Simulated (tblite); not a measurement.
# C3H5F (2-fluoropropene) at GFN1-xTB

Aim: the electronic atomisation energy of C3H5F (2-fluoropropene) at GFN1-xTB, from 4 runs. 

Program for the calculation: tblite 0.8.0.

21 further runs of the same task are left out: 21 set aside as unsound or not needed.

### 1 The system as given

C3H5F has 9 atoms, charge 0, and is taken as a singlet. SMILES: `C=C(C)F`. The shape was relaxed beforehand at GFN1-xTB.

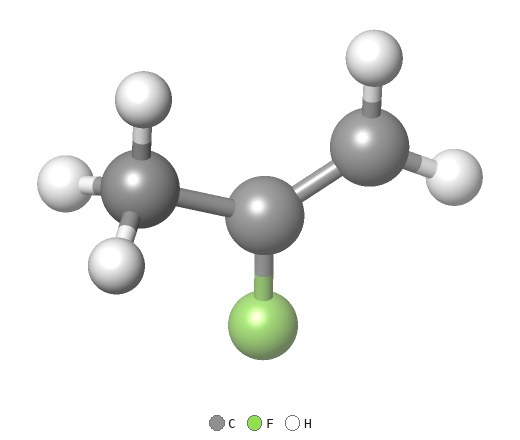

Viewed from a chosen angle; carbon grey, fluorine green, hydrogen white.

### 2 Vibrational wavenumbers at GFN1-xTB

Contents of start.xyz:

```xyz
9

C     -0.630767     1.131600    -0.553162
C     -0.048520    -0.049668    -0.476464
C      0.475934    -0.756075     0.727152
F      0.128898    -0.769400    -1.593740
H     -0.968052     1.532100    -1.497136
H     -0.788931     1.736201     0.325711
H     -0.034718    -1.713031     0.843684
H      1.541035    -0.955692     0.601509
H      0.325121    -0.156045     1.622447
```

Contents of job.py:

```python
# GFN1-xTB harmonic vibrations
import json
import numpy as np
from tblite.interface import Calculator
from tblite.interface import symbols_to_numbers
from ase.data import atomic_masses

symbols = list(map(str, np.loadtxt("start.xyz", skiprows=2, usecols=0, dtype=str, ndmin=1)))
numbers = np.array(symbols_to_numbers(symbols))
positions = np.loadtxt("start.xyz", skiprows=2, usecols=(1, 2, 3), ndmin=2) / 0.529177210903

xtb = Calculator("GFN1-xTB", numbers, positions, charge=0, uhf=0)
xtb.set("verbosity", 0)
xtb.set("accuracy", 0.01)
sp = xtb.singlepoint()
h = 0.005  # bohr
n = positions.size
H, D = np.zeros((n, n)), np.zeros((n, 3))
for a in range(n):
    g, d = [], []
    for sign in (1, -1):
        x = positions.ravel().copy()
        x[a] += sign * h
        xtb.update(x.reshape(-1, 3))
        y = xtb.singlepoint()
        g.append(y.get('gradient').ravel())
        d.append(y.get('dipole'))
    H[a], D[a] = (g[0] - g[1]) / (2 * h), (d[0] - d[1]) / (2 * h)
mass = np.repeat(atomic_masses[numbers], 3)
H = (H + H.T) / 2 / np.sqrt(np.outer(mass, mass))
# project out translations and rotations
com = positions - atomic_masses[numbers] @ positions / atomic_masses[numbers].sum()
T = [np.tile(v, len(numbers)) for v in np.eye(3)] + [np.cross(com, v).ravel() for v in np.eye(3)]
U, sv, _ = np.linalg.svd((np.array(T) * np.sqrt(mass)).T)
Q = U[:, (sv > 1e-3 * sv.max()).sum():]
w, V = np.linalg.eigh(Q.T @ H @ Q)
freq = np.sign(w) * np.sqrt(np.abs(w)) * 5140.487
inten = (((Q @ V).T / np.sqrt(mass)) @ D) ** 2
inten = inten.sum(axis=1) * 974.88
print(f"E = {sp.get('energy'):.8f} Eh, max gradient {np.abs(sp.get('gradient')).max():.2e} Eh/bohr")
print("mode   frequency/cm^-1   IR/(km/mol)")
for i, (v, s) in enumerate(zip(freq, inten), 1):
    print(f"{i:4d} {v:14.2f} {s:14.3f}")
zpe = freq[freq > 0].sum() / 2 / 219474.63
print(f"imaginary modes: {(freq < -10).sum()}, zero-point energy {zpe:.6f} Eh = {zpe * 627.5095:.4f} kcal/mol")
out = {k: np.asarray(sp.get(k)).tolist() for k in ("energy", "gradient", "charges", "dipole", "orbital-energies", "orbital-occupations")}
out.update(symbols=symbols, positions=(positions * 0.529177210903).tolist(), frequencies=freq.tolist(), intensities=inten.tolist(), zpe=zpe)
json.dump(out, open("results.json", "w"))
```

Run with:

```sh
$ python job.py
```

The log of the run:

```text
E = -14.15758850 Eh, max gradient 2.23e-05 Eh/bohr
mode   frequency/cm^-1   IR/(km/mol)
   1         108.37          0.457
   2         354.42          0.588
   3         427.75          5.805
   4         439.94          1.139
   5         716.40          4.926
   6         811.15         64.442
   7         871.98         24.823
   8         927.95         22.278
   9         998.19          9.731
  10        1018.90         13.772
  11        1250.16        158.922
  12        1352.58         10.543
  13        1375.22         41.133
  14        1441.84          9.299
  15        1451.44         20.471
  16        1748.38        163.003
  17        3030.67          3.938
  18        3066.64          4.175
  19        3098.72          8.369
  20        3134.08          0.049
  21        3190.33          3.641
imaginary modes: 0, zero-point energy 0.070202 Eh = 44.0524 kcal/mol
```

It took 0.37 s on 1 thread of Intel Xeon at 2.70GHz, shared host.

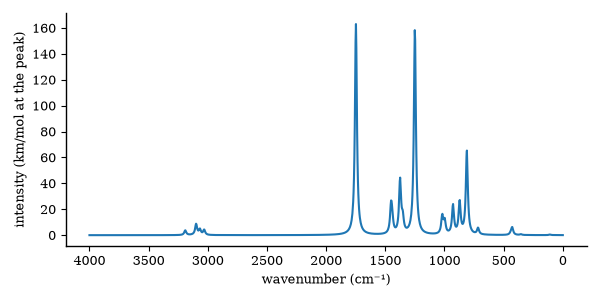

Harmonic infrared spectrum, unscaled, lines broadened by 10 cm⁻¹.

### 3 The C atom: the energy at GFN1-xTB

Contents of input.xyz:

```xyz
1

C      0.000000     0.000000     0.000000
```

Contents of run.py:

```python
"""GFN1-xTB single point with ASE"""
import json
import numpy as np
from ase.io import read
from tblite.ase import TBLite
from ase.units import kcal, mol as mol_
from ase.units import Debye

mol = read("input.xyz")
start = mol.get_positions()

mol.calc = TBLite(
    method="GFN1-xTB",
    charge=0,
    multiplicity=3,
    accuracy=0.1,
    spin_polarization=1.0,
)
print(f"Energy: {mol.get_potential_energy() / (kcal / mol_):.6f} kcal/mol")
print(f"Dipole: {np.linalg.norm(mol.get_dipole_moment()) / Debye:.4f} D")
for a, q in zip(mol, mol.get_charges()):
    print(f"{a.symbol}{a.index + 1} {q:+.4f}")
json.dump(dict(energy=mol.get_potential_energy(), forces=mol.get_forces().tolist(), dipole=mol.get_dipole_moment().tolist(), charges=mol.get_charges().tolist(),
               symbols=mol.get_chemical_symbols(), start=start.tolist(), final=mol.positions.tolist()), open("results.json", "w"))
```

Run the same way, it converges to -1.78467 Eh (log not shown).

### 4 The F atom: a single-point energy at GFN1-xTB

Contents of input.xyz:

```xyz
1

F      0.000000     0.000000     0.000000
```

Contents of job.py:

```python
import json
import numpy as np
from tblite.interface import Calculator
from tblite.interface import symbols_to_numbers

symbols = list(map(str, np.loadtxt("input.xyz", skiprows=2, usecols=0, dtype=str, ndmin=1)))
numbers = np.array(symbols_to_numbers(symbols))
positions = np.loadtxt("input.xyz", skiprows=2, usecols=(1, 2, 3), ndmin=2) / 0.52917721

tb = Calculator("GFN1-xTB", numbers, positions, charge=0, uhf=1)
tb.set("verbosity", 0)
tb.set("accuracy", 0.1)
tb.add("spin-polarization", 1.0)
wfn = tb.singlepoint()

print(f"total energy: {wfn.get('energy') * 627.5095:.8f} kcal/mol")
eps = np.atleast_2d(wfn.get("orbital-energies")) * 27.211386
occ = np.atleast_2d(wfn.get("orbital-occupations"))
filled = occ.sum(axis=0) if eps.shape[0] == 1 else occ[0]
homo = np.nonzero(filled > 0.5)[0].max()
print("  MO   occupation   energy/eV")
for i in range(max(0, homo - 4), min(eps.shape[1], homo + 5)):
    print(f"{i + 1:4d} {filled[i]:10.4f} {eps[0, i]:12.4f}")
mu = wfn.get("dipole") * 2.541746
print(f"dipole: {np.linalg.norm(mu):.4f} D, components " + " ".join(f"{c:.4f}" for c in mu))
q = wfn.get("charges")
print("Charges:", " ".join(f"{s}{i + 1}={c:+.4f}" for i, (s, c) in enumerate(zip(symbols, q))))
out = {k: np.asarray(wfn.get(k)).tolist() for k in ("energy", "gradient", "charges", "dipole", "orbital-energies", "orbital-occupations")}
out.update(symbols=symbols, positions=(positions * 0.529177210903).tolist())
json.dump(out, open("results.json", "w"))
```

Run the same way, it converges to -5.01191 Eh (log not shown).

### 5 The H atom: the energy at GFN1-xTB

Contents of calc.py:

```python
import json
import numpy as np
from tblite.interface import Calculator

symbols = ["H"]
numbers = np.array([1])
positions = np.array([  # bohr
    [0.000000, 0.000000, 0.000000],
])

calc = Calculator("GFN1-xTB", numbers, positions, charge=0, uhf=1)
calc.set("accuracy", 0.1)
calc.add("spin-polarization", 1.0)
res = calc.singlepoint()

print(f"total energy: {res.get('energy') * 27.211386:.8f} eV")
eps = np.atleast_2d(res.get("orbital-energies")) * 27.211386
occ = np.atleast_2d(res.get("orbital-occupations"))
filled = occ.sum(axis=0) if eps.shape[0] == 1 else occ[0]
homo = np.nonzero(filled > 0.5)[0].max()
print("  MO   occupation   energy/eV")
for i in range(max(0, homo - 4), min(eps.shape[1], homo + 5)):
    print(f"{i + 1:4d} {filled[i]:10.4f} {eps[0, i]:12.4f}")
mu = res.get("dipole") * 2.541746
print(f"|mu|: {np.linalg.norm(mu):.4f} D, components " + " ".join(f"{c:.4f}" for c in mu))
q = res.get("charges")
print("Charges:", " ".join(f"{s}{i + 1}={c:+.4f}" for i, (s, c) in enumerate(zip(symbols, q))))
out = {k: np.asarray(res.get(k)).tolist() for k in ("energy", "gradient", "charges", "dipole", "orbital-energies", "orbital-occupations")}
out.update(symbols=symbols, positions=(positions * 0.529177210903).tolist())
json.dump(out, open("results.json", "w"))
```

Run the same way, it converges to -0.43724 Eh (log not shown).

### 6 Summary of results

At GFN1-xTB:

```
                                     quantity         value
                       molecule: total energy  -14.15759 Eh
                      molecule: dipole moment        1.88 D
                        molecule: HOMO energy     -11.89 eV
                        molecule: LUMO energy      -6.50 eV
                      molecule: HOMO–LUMO gap       5.40 eV
           molecule: largest force on an atom    0.002 eV/Å
         molecule: lowest harmonic wavenumber      108 cm⁻¹
        molecule: highest harmonic wavenumber     3190 cm⁻¹
                  molecule: zero-point energy  184.3 kJ/mol
                         C atom: total energy   -1.78467 Eh
                        C atom: dipole moment        0.00 D
             C atom: largest force on an atom    0.000 eV/Å
                         F atom: total energy   -5.01191 Eh
                        F atom: dipole moment        0.00 D
F atom: HOMO energy (as the program lists it)     -18.09 eV
             F atom: largest force on an atom    0.000 eV/Å
                         H atom: total energy   -0.43724 Eh
                        H atom: dipole moment        0.00 D
H atom: HOMO energy (as the program lists it)     -12.87 eV
             H atom: largest force on an atom    0.000 eV/Å
                electronic atomisation energy     43.687 eV
```

In words: Taking the molecule apart into free atoms costs 43.69 eV (1007 kcal/mol), before zero-point energy and without spin-orbit coupling. Tight-binding and semi-empirical models aren't fitted to free atoms, so this value can be far from the true one. All 21 modes (molecule) are real, so the shape is a minimum at this level.
